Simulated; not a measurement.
## Run report: Al3P2, geometry relaxation (part 1 of 2)

System: Al3P2 (5 atoms in the cell).
Method: DFT, PBE, plane waves, PAW, no spin polarisation.

The structure was made by a generator, so it may or may not be a known phase. Some settings of this run were made unusual or wrong on purpose. Figures and captions count atoms from 1; the log counts them from 0 in places.

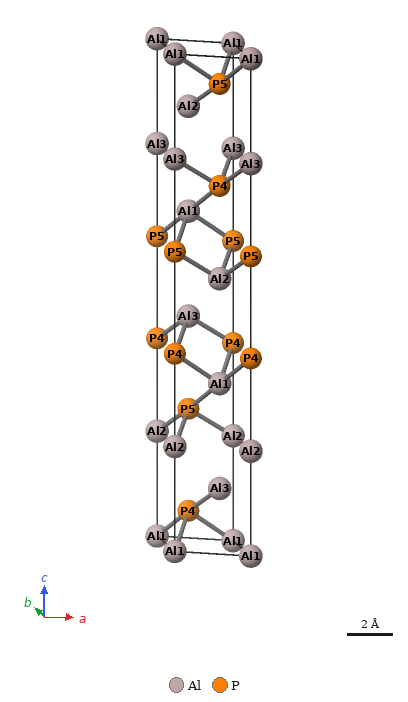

The input geometry (ball-and-stick view of the cell 3 times as large as that of the calculation, set on its symmetry axes, seen slightly off an axis; atoms are numbered from 1 in the order of the input). Near neighbours in the crystal (not all of them lie inside the picture): Al has 6 P at 2.55 Å; Al has 3 P at 2.48 Å; P has 6 Al at 2.48 to 2.55 Å.

### The input
```yaml
crystal:
  lattice:
    - [1.8048129707, 1.0420092545, 7.6847190659]
    - [-1.8048129707, 1.0420092545, 7.6847190659]
    - [0.0, -2.084018509, 7.6847190659]
  atoms:
    - { symbol: Al, position: [0.0, 0.0, 0.0] }
    - { symbol: Al, position: [0.210898376, 0.210898376, 0.210898376] }
    - { symbol: Al, position: [0.789101624, 0.789101624, 0.789101624] }
    - { symbol: P, position: [0.3974407074, 0.3974407074, 0.3974407074] }
    - { symbol: P, position: [0.6025592926, 0.6025592926, 0.6025592926] }
basis:
  ecutwfc: 420
  ecutrho_ratio: 2
kpoints:
  mp_grid: { grid: [12, 12, 12] }
hamiltonian:
  xc: pbe
scf:
  occupations: { method: gaussian, width: 0.1 }
  max_iter: 80
output:
  forces: true
  eigenvalues: true
  stress: true
relax:
  adjacent_minimum: "off"
  f_tol: 0.01
  max_steps: 80
  cell: { stress_tol: 0.05 }
```

Machine: 1 thread of Intel Xeon (Sapphire Rapids), 32 GiB of memory available, shared host.

Command:
```bash
dft run input.yaml --threads 1 --pin off --max-ram 2560MiB --backend cpu --events-out ev --progress --plain --runs-dir out
```

### The program's output
```
Warning: basis.ecutrho_ratio = 2 (ecutrho = 840 eV) is below the records' recommended 1680 eV
settings of this run that can trade accuracy for cost: basis.ecutrho_ratio < 4. Do not mix this run's numbers with those of runs without the same settings; the input reference describes each key
The last accepted step is kept in [file] (removed where the run ends without a failure and the disk answers)
basis.fft_grid_basis auto: the FFT boxes are laid along the combinations [[1, 0, -1], [0, 1, -1], [0, 0, 1]] of the cell's own vectors, 3.610, 3.610 and 7.962 Å long. The dense box has 24×24×48 points. Along the cell's own vectors, as sized, it would have 48×48×48, 4.00 times as many. Of the 12 symmetry operations that the crystal satisfies within crystal.symmetry.tolerance (time reversal apart; of a slab, those that keep its plane) the dense box along the cell's own vectors carries 12, and the one as laid loses 8 of those. basis.fft_grid_basis: typed keeps the cell's own vectors: state it where this run's energies or levels are differenced outside the engine with another run's, or held beside a run that keeps those vectors.
Engine: dft, x86_64-unknown-linux-gnu
Pseudopotentials: kind: paw
Pseudopotential: Al, paw, valence charge 3, recommended cutoff 420 eV (normal), Al.paw
Pseudopotential: P, paw, valence charge 5, recommended cutoff 420 eV (normal), P.paw
Functional definition: PBE
  parameter kappa = 0.804
  parameter beta = 0.06672455060314922
  exchange = pbe_x(kappa = kappa, mu = beta*pi^2/3)
  correlation = pbe_c(beta = beta)
Crystal: 5 atoms, lattice volume = 86.713 Å³
Basis set: ecut = 420 eV, 1675 PW (Γ), FFT grids on a1−a3, a2−a3, a3, exchange–correlation on 48×48×96 points (8 copies of the dense FFT grid, shifted against one another)
Bands: 15, of which v1, the nominal top of the filled ones, is band 10 counted from 1 (9 counted from 0)
Symmetry: 12 space group operations
Space group: R-3m (ITA 166), of the structure as read, at distance tolerance 4.4e-5 Å
k-points: 189 of 1728
Non-local potential: Al, projectors of the file, l = 0: 2, l = 1: 2, l = 2: 1
Non-local potential: P, projectors of the file, l = 0: 2, l = 1: 2, l = 2: 2
PAW form: soft (Blöchl's): semilocal exchange-correlation on the pseudo side does not see the compensation charge
PAW one-centre angular grid: Al, 110 points (default); XC on 64 Gauss nodes
PAW one-centre angular grid: P, 110 points (default); XC on 64 Gauss nodes
Initial density: superposition of atomic densities (neutral atoms: chi_scale 0, normalization atom), corrected by the library's trained network
Initial wavefunctions: pseudopotential atomic-orbital guess
Functional: x = pbe(κ = 0.804, μ = 0.2195149727645171), c = pbe(β = 0.06672455060314922)
SCF iter   1: F=—  HF=-3125.101130 eV  |F-HF|=—  |Δ(HF+E_count)|=         —  Δρ=1.97e-3  dr2=5.82e-3  ethr=1.77e-3  ⟨swp⟩=7.7  Hψ=21084  notcnv=0
preconditioner: auto → Kerker (q_TF=auto, 2.118 Å⁻¹)  [metal: Δε(μ)=0.012 eV  Ē_g=8.103 eV  σ=0.100 eV  W_gap=0.07  n_scr=16 (ndim 8)  ℏωp=17.4 eV  f_vac=0.000  D(μ)=1.55/eV (n_scr^D=4)]
SCF iter   2: F=—  HF=-3125.099985 eV  |F-HF|=—  |Δ(HF+E_count)|=   1.15e-3  Δρ=1.10e-3  dr2=1.79e-3  ethr=3.06e-5  ⟨swp⟩=2.1  Hψ=5367  notcnv=0  defer=14
SCF iter   3: F=—  HF=-3125.099756 eV  |F-HF|=—  |Δ(HF+E_count)|=   2.29e-4  Δρ=1.84e-4  dr2=2.98e-5  ethr=9.40e-6  ⟨swp⟩=2.6  Hψ=4428  notcnv=0  defer=14
SCF iter   4: F=—  HF=-3125.099724 eV  |F-HF|=—  |Δ(HF+E_count)|=   3.17e-5  Δρ=4.55e-5  dr2=4.28e-6  ethr=1.57e-7  ⟨swp⟩=2.3  Hψ=4388  notcnv=0  defer=14
SCF iter   5: F=—  HF=-3125.099724 eV  |F-HF|=—  |Δ(HF+E_count)|=   3.34e-7  Δρ=1.24e-5  dr2=4.02e-7  ethr=2.25e-8  ⟨swp⟩=2.2  Hψ=4008  notcnv=0  defer=14
SCF iter   6: F=-3125.099724 eV  HF=-3125.099724 eV  |F-HF|=1.07e-8  |Δ(HF+E_count)|=  6.35e-10  Δρ=3.14e-6  dr2=2.02e-8  ethr=5.26e-10  ⟨swp⟩=9.0  Hψ=15688  notcnv=0
SCF 1 converged in 6 iterations: F = -3125.099724 eV  dr2 = 2.02e-8
  greatest PAW one-centre occupation: 0.787 electrons in one spin orbital (limit 2), on the P atom at site 3 (counted from 0), in its partial waves of l = 0
relax step   1: F+E_penalty+E_count = -3125.09972419 eV  Δ(F+E_penalty+E_count) = +0.000e0 eV  max|allowed force component| = 2.648e-2 eV/Å  Δτ_max = 0.0000 Å  P = +0.025 GPa  Ω = 86.713 Å³  (6 SCF iters, dr2 threshold 1.00e-7 eV, accepted)
Crystal: 5 atoms, lattice volume = 86.723 Å³
Basis set: ecut = 420 eV, 1671 PW (Γ), FFT grids on a1−a3, a2−a3, a3, exchange–correlation on 48×48×96 points (8 copies of the dense FFT grid, shifted against one another)
Initial density: handed on by an earlier stage of this run
Initial wavefunctions: those handed on with the density
iter 1 solved again at ethr=6.66e-6 eV; its pass at ethr=3.10e-3 eV (dr2=1.27e-3 eV) is discarded
SCF iter   1: F=—  HF=-3125.101639 eV  |F-HF|=—  |Δ(HF+E_count)|=         —  Δρ=9.08e-4  dr2=1.34e-3  ethr=6.66e-6  ⟨swp⟩=1.9  Hψ=21598  notcnv=0
preconditioner: auto → Kerker (q_TF=auto, 2.118 Å⁻¹)  [metal: Δε(μ)=0.021 eV  Ē_g=8.113 eV  σ=0.100 eV  W_gap=0.12  n_scr=16 (ndim 8)  ℏωp=17.4 eV  f_vac=0.000  D(μ)=1.38/eV (n_scr^D=4)]
SCF iter   2: F=—  HF=-3125.101463 eV  |F-HF|=—  |Δ(HF+E_count)|=   1.77e-4  Δρ=5.58e-4  dr2=5.19e-4  ethr=6.66e-6  ⟨swp⟩=1.1  Hψ=2860  notcnv=0
SCF iter   3: F=—  HF=-3125.101358 eV  |F-HF|=—  |Δ(HF+E_count)|=   1.05e-4  Δρ=7.99e-5  dr2=1.03e-5  ethr=2.73e-6  ⟨swp⟩=2.7  Hψ=4802  notcnv=0
SCF iter   4: F=—  HF=-3125.101312 eV  |F-HF|=—  |Δ(HF+E_count)|=   4.63e-5  Δρ=1.87e-5  dr2=3.12e-7  ethr=2.63e-9  ⟨swp⟩=6.3  Hψ=17493  notcnv=0
SCF iter   5: F=-3125.101312 eV  HF=-3125.101312 eV  |F-HF|=5.53e-9  |Δ(HF+E_count)|=   9.85e-8  Δρ=3.85e-6  dr2=1.54e-8  ethr=1.64e-9  ⟨swp⟩=2.0  Hψ=9958  notcnv=0
SCF 2 converged in 5 iterations: F = -3125.101312 eV  dr2 = 1.54e-8
  greatest PAW one-centre occupation: 0.787 electrons in one spin orbital (limit 2), on the P atom at site 4 (counted from 0), in its partial waves of l = 0
relax step   2: F+E_penalty+E_count = -3125.10131184 eV  Δ(F+E_penalty+E_count) = -1.588e-3 eV  max|allowed force component| = 4.729e-2 eV/Å  Δτ_max = 0.0037 Å  P = -0.110 GPa  Ω = 86.723 Å³  energy of the carried Pulay correction = -2.351e-6 eV  (5 SCF iters, dr2 threshold 5.00e-7 eV, accepted)
Crystal: 5 atoms, lattice volume = 86.763 Å³
iter 1 solved again at ethr=1.16e-6 eV; its pass at ethr=3.10e-3 eV (dr2=2.21e-4 eV) is discarded
SCF iter   1: F=—  HF=-3125.103926 eV  |F-HF|=—  |Δ(HF+E_count)|=         —  Δρ=4.09e-4  dr2=2.74e-4  ethr=1.16e-6  ⟨swp⟩=3.0  Hψ=21496  notcnv=0
preconditioner: auto → Kerker (q_TF=auto, 2.118 Å⁻¹)  [metal: Δε(μ)=0.010 eV  Ē_g=8.111 eV  σ=0.100 eV  W_gap=0.06  n_scr=16 (ndim 8)  ℏωp=17.4 eV  f_vac=0.000  D(μ)=1.41/eV (n_scr^D=4)]
SCF iter   2: F=—  HF=-3125.103848 eV  |F-HF|=—  |Δ(HF+E_count)|=   7.79e-5  Δρ=2.48e-4  dr2=9.48e-5  ethr=1.16e-6  ⟨swp⟩=1.3  Hψ=3006  notcnv=0
SCF iter   3: F=—  HF=-3125.103830 eV  |F-HF|=—  |Δ(HF+E_count)|=   1.89e-5  Δρ=3.88e-5  dr2=2.33e-6  ethr=4.99e-7  ⟨swp⟩=2.7  Hψ=4671  notcnv=0
SCF iter   4: F=-3125.103829 eV  HF=-3125.103829 eV  |F-HF|=3.07e-9  |Δ(HF+E_count)|=   4.55e-7  Δρ=7.61e-6  dr2=4.80e-8  ethr=2.63e-9  ⟨swp⟩=8.1  Hψ=15984  notcnv=0
SCF 3 converged in 4 iterations: F = -3125.103829 eV  dr2 = 4.80e-8
relax step   3: F+E_penalty+E_count = -3125.10382909 eV  Δ(F+E_penalty+E_count) = -2.517e-3 eV  max|allowed force component| = 9.876e-3 eV/Å  Δτ_max = 0.0051 Å  P = -0.047 GPa  Ω = 86.763 Å³  energy of the carried Pulay correction = -1.137e-5 eV  (4 SCF iters, dr2 threshold 5.00e-7 eV, accepted)
Crystal: 5 atoms, lattice volume = 86.686 Å³
iter 1 solved again at ethr=8.88e-8 eV; its pass at ethr=3.10e-3 eV (dr2=1.69e-5 eV) is discarded
SCF iter   1: F=—  HF=-3125.103915 eV  |F-HF|=—  |Δ(HF+E_count)|=         —  Δρ=5.59e-5  dr2=1.69e-5  ethr=8.88e-8  ⟨swp⟩=3.0  Hψ=19754  notcnv=0
preconditioner: auto → Kerker (q_TF=auto, 2.118 Å⁻¹)  [metal: Δε(μ)=0.012 eV  Ē_g=8.114 eV  σ=0.100 eV  W_gap=0.07  n_scr=16 (ndim 8)  ℏωp=17.4 eV  f_vac=0.000  D(μ)=1.40/eV (n_scr^D=4)]
SCF iter   2: F=—  HF=-3125.103872 eV  |F-HF|=—  |Δ(HF+E_count)|=   4.31e-5  Δρ=3.25e-5  dr2=5.24e-6  ethr=8.88e-8  ⟨swp⟩=1.0  Hψ=2835  notcnv=0
SCF iter   3: F=—  HF=-3125.103872 eV  |F-HF|=—  |Δ(HF+E_count)|=   8.55e-7  Δρ=5.70e-6  dr2=6.56e-8  ethr=2.76e-8  ⟨swp⟩=1.9  Hψ=3465  notcnv=0
SCF iter   4: F=-3125.103872 eV  HF=-3125.103872 eV  |F-HF|=3.15e-10  |Δ(HF+E_count)|=   2.38e-9  Δρ=1.27e-6  dr2=1.46e-9  ethr=5.88e-11  ⟨swp⟩=6.3  Hψ=13472  notcnv=0
SCF 4 converged in 4 iterations: F = -3125.103872 eV  dr2 = 1.46e-9
relax step   4: F+E_penalty+E_count = -3125.10387156 eV  Δ(F+E_penalty+E_count) = -4.247e-5 eV  max|allowed force component| = 4.643e-3 eV/Å  Δτ_max = 0.0013 Å  P = +0.012 GPa  Ω = 86.686 Å³  energy of the carried Pulay correction = +6.009e-6 eV  (4 SCF iters, dr2 threshold 1.12e-8 eV, accepted)
Initial wavefunctions: pseudopotential atomic-orbital guess (no wavefunctions were taken with the density)
iter 1 solved again at ethr=1.28e-7 eV; its pass at ethr=3.10e-3 eV (dr2=2.43e-5 eV) is discarded
SCF iter   1: F=—  HF=-3125.103917 eV  |F-HF|=—  |Δ(HF+E_count)|=         —  Δρ=4.31e-5  dr2=7.47e-8  ethr=1.28e-7  ⟨swp⟩=3.7  Hψ=30100  notcnv=0
preconditioner: auto → Kerker (q_TF=auto, 2.118 Å⁻¹)  [metal: Δε(μ)=0.011 eV  Ē_g=8.114 eV  σ=0.100 eV  W_gap=0.06  n_scr=16 (ndim 8)  ℏωp=17.4 eV  f_vac=0.000  D(μ)=1.40/eV (n_scr^D=4)]
SCF iter   2: F=—  HF=-3125.103879 eV  |F-HF|=—  |Δ(HF+E_count)|=   3.75e-5  Δρ=2.20e-5  dr2=2.02e-8  ethr=3.93e-10  ⟨swp⟩=2.4  Hψ=4803  notcnv=0
SCF iter   3: F=—  HF=-3125.103881 eV  |F-HF|=—  |Δ(HF+E_count)|=   1.39e-6  Δρ=1.98e-6  dr2=9.62e-10  ethr=1.06e-10  ⟨swp⟩=2.6  Hψ=4767  notcnv=0
SCF iter   4: F=—  HF=-3125.103881 eV  |F-HF|=—  |Δ(HF+E_count)|=   1.02e-8  Δρ=3.18e-7  dr2=2.03e-10  ethr=5.06e-12  ⟨swp⟩=1.9  Hψ=3738  notcnv=0
SCF iter   5: F=-3125.103881 eV  HF=-3125.103881 eV  |F-HF|=2.73e-12  |Δ(HF+E_count)|=  1.55e-11  Δρ=6.16e-8  dr2=9.06e-12  ethr=1.00e-12  ⟨swp⟩=6.6  Hψ=13632  notcnv=0
SCF 5 converged in 5 iterations: F = -3125.103881 eV  dr2 = 9.06e-12
relax step   5: F+E_penalty+E_count = -3125.10388069 eV  Δ(F+E_penalty+E_count) = -9.132e-6 eV  max|allowed force component| = 4.634e-3 eV/Å  Δτ_max = 0.0000 Å  P = +0.012 GPa  Ω = 86.686 Å³  stress off target by 2.13e-2 GPa  SCF on the basis re-selected at this cell (its energy is not comparable with the rows above)  (5 SCF iters)
```

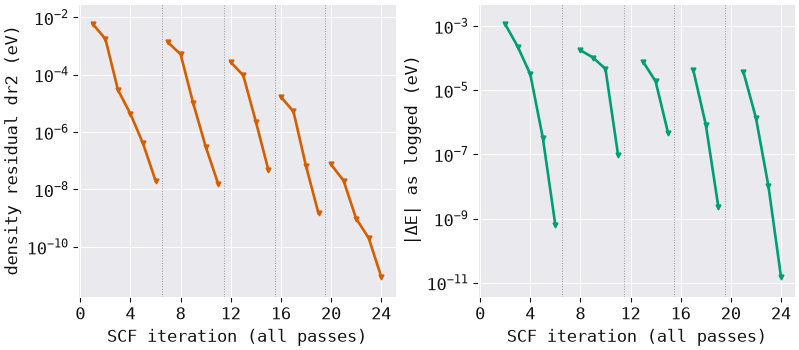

Convergence of the self-consistent field: density residual dr2 and size of the energy change against the SCF iteration. The dotted lines part the SCF passes of the relaxation: geometry steps, rejected trials and re-solves on a re-selected basis. The 5 passes take 4 to 6 iterations each, 24 in all.

Cost: the run behind this (5 atoms in its input) took 2 min of wall time on one thread of Intel Xeon Platinum 8488C (Sapphire Rapids). The machine was shared with other jobs. The program was a development build.
